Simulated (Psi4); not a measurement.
**C2H3P (SMILES C1=CP1): B2PLYP/def2-TZVPPD (density fitting, density fitting for correlation, sweep point 5)**

What is the vertical singlet–triplet gap of C2H3P at B2PLYP/def2-TZVPPD (density fitting, density fitting for correlation, sweep point 5)? 

The calculation is run with Psi4 1.11.

## (1) The system as given

C2H3P has 6 atoms, charge 0, and is taken as a singlet. SMILES: `C1=CP1`. The shape is that of a GFN2-xTB optimisation.

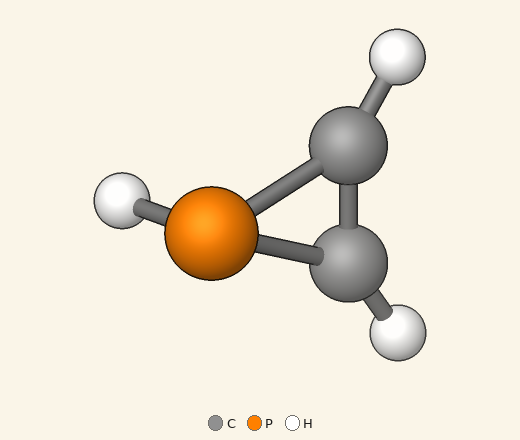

Viewed from a chosen angle; carbon grey, phosphorus orange, hydrogen white.

## (2) A single-point energy at B2PLYP/def2-TZVPPD (density fitting, density fitting for correlation, sweep point 5)

The input, input.inp:

```
memory 1600 mb

molecule {
  0 1
  C     -0.603620    -0.486470    -0.205780
  C      0.359900     0.263320    -0.666110
  P      0.787230    -0.401010     0.995240
  H     -1.559280    -0.915650    -0.406320
  H      0.708250     0.847980    -1.487300
  H      0.307520     0.691820     1.770270
  units angstrom
  symmetry c1
}

set {
  basis def2-TZVPPD
  puream true
  scf_type df
  dft_radial_points 99
  dft_spherical_points 590
  num_frozen_docc 7
}

result, w = energy('b2plyp', return_wfn=True)
print_variables()
```

The run is started by

```bash
$ psi4 input.inp input.out -n 1
```

input.out:

```text
[...]
  Running in c1 symmetry.
[...]
  Nuclear repulsion =   89.480762146883166
[...]
  Multiplicity = 1
[...]
  Nalpha       = 15
  Nbeta        = 15
[...]
    Number of basis functions: 173
[...]
   @DF-RKS iter   1:  -418.81352075877783   -2.60364e-01   3.34876e-03 DIIS/ADIIS
[...]
   @DF-RKS iter   7:  -418.97010057520470   -3.85270e-07   8.42433e-07 DIIS
[...]
    Orbital Energies [Eh]
    ---------------------
    Doubly Occupied:
       1A    -78.269405     2A    -10.647007     3A    -10.645482
       4A     -6.936429     5A     -4.987589     6A     -4.985883
       7A     -4.984294     8A     -0.951779     9A     -0.663224
      10A     -0.661126    11A     -0.564805    12A     -0.443004
      13A     -0.376519    14A     -0.332478    15A     -0.284407
[...]
  @DF-RKS Final Energy:  -418.97010057520470
   => Energetics <=
    Nuclear Repulsion Energy =             89.4807621468831655
    One-Electron Energy =                -753.4064164490689564
    Two-Electron Energy =                 261.7566065216074662
    DFT Exchange-Correlation Energy =     -16.8010527946263899
    Empirical Dispersion Energy =           0.0000000000000000
    VV10 Nonlocal Energy =                  0.0000000000000000
    Total Energy =                       -418.9701005752046967
[...]
 Multipole Moments:
 ------------------------------------------------------------------------------------
     Multipole            Electronic (a.u.)      Nuclear  (a.u.)        Total (a.u.)
 ------------------------------------------------------------------------------------
 L = 1.  Multiply by 2.5417464519 to convert [e a0] to [Debye]
 Dipole X            :          1.5666550           -1.9161196           -0.3494646
 Dipole Y            :         -1.2140154            1.4261929            0.2121774
 Dipole Z            :          1.3035271           -1.6916990           -0.3881719
 Magnitude           :                                                    0.5637572
[...]
```

It took 16 s on 1 thread of Intel Xeon Platinum 8488C (Sapphire Rapids), shared host; peak memory 1 GiB.

## (3) The triplet

The input, input.in:

```
memory 1.6 GB

molecule mol {
  0 3
  C     -0.603620    -0.486470    -0.205780
  C      0.359900     0.263320    -0.666110
  P      0.787230    -0.401010     0.995240
  H     -1.559280    -0.915650    -0.406320
  H      0.708250     0.847980    -1.487300
  H      0.307520     0.691820     1.770270
  units angstrom
  symmetry c1
}

set {
  basis def2-TZVPPD
  reference uks
  puream true
  scf_type df
  dft_radial_points 99
  dft_spherical_points 590
  num_frozen_docc 7
  maxiter 150
}

e = energy("b2plyp")
```

The run is started by

```bash
$ psi4 -n 1 input.in input.out
```

input.out:

```text
[...]
  Running in c1 symmetry.
[...]
  Nuclear repulsion =   89.480762146883166
[...]
  Multiplicity = 3
[...]
  Nalpha       = 16
  Nbeta        = 14
[...]
    Number of basis functions: 173
[...]
   @DF-UKS iter   1:  -418.43438179859498    1.18775e-01   4.83152e-03 DIIS/ADIIS
[...]
   @DF-UKS iter  13:  -418.83200175537962   -3.49858e-07   6.11799e-07 DIIS
[...]
   @S^2 Observed:                2.023562201E+00
[...]
    Orbital Energies [Eh]
    ---------------------
    Alpha Occupied:
       1A    -78.289307     2A    -10.638988     3A    -10.637593
       4A     -6.956935     5A     -5.007984     6A     -5.006496
       7A     -5.005084     8A     -0.979769     9A     -0.681169
      10A     -0.668907    11A     -0.570169    12A     -0.488591
      13A     -0.410560    14A     -0.336736    15A     -0.335819
      16A     -0.167885
    Alpha Virtual:
      17A      0.024458    18A      0.038287    19A      0.047367
      20A      0.073518    21A      0.083904    22A      0.129683
      23A      0.142603    24A      0.146304    25A      0.151981
[...]
  @DF-UKS Final Energy:  -418.83200175537962
   => Energetics <=
    Nuclear Repulsion Energy =             89.4807621468831655
    One-Electron Energy =                -753.0397962818653923
    Two-Electron Energy =                 261.5351753902841097
    DFT Exchange-Correlation Energy =     -16.8081430106815368
    Empirical Dispersion Energy =           0.0000000000000000
    VV10 Nonlocal Energy =                  0.0000000000000000
    Total Energy =                       -418.8320017553796220
[...]
 Multipole Moments:
 ------------------------------------------------------------------------------------
     Multipole            Electronic (a.u.)      Nuclear  (a.u.)        Total (a.u.)
 ------------------------------------------------------------------------------------
 L = 1.  Multiply by 2.5417464519 to convert [e a0] to [Debye]
 Dipole X            :          1.8203809           -1.9161196           -0.0957387
 Dipole Y            :         -1.2709215            1.4261929            0.1552714
 Dipole Z            :          1.7420544           -1.6916990            0.0503554
 Magnitude           :                                                    0.1892373
[...]
```

It took 41 s on 1 thread of Intel Xeon Platinum 8488C (Sapphire Rapids), shared host; peak memory 1 GiB.

## (4) Results

Level: B2PLYP/def2-TZVPPD (density fitting, density fitting for correlation, sweep point 5), 7 core orbitals frozen.

| quantity | value |
| --- | --- |
| singlet: total energy | -419.12620 Eh |
| singlet: HOMO energy (SCF part's orbitals) | -7.74 eV |
| singlet: LUMO energy (SCF part's orbitals) | 0.86 eV |
| singlet: HOMO–LUMO gap (SCF part's orbitals) | 8.60 eV |
| triplet: total energy | -418.97777 Eh |
| triplet: HOMO energy (SCF part's orbitals) (highest over α and β) | -4.57 eV |
| triplet: LUMO energy (SCF part's orbitals) (lowest over α and β) | -2.77 eV |
| triplet: ⟨S²⟩ | 2.024 |
| vertical energy of the triplet above the singlet | 4.039 eV |

**Reading.** At this shape the triplet lies 4.04 eV (390 kJ/mol) above the singlet.
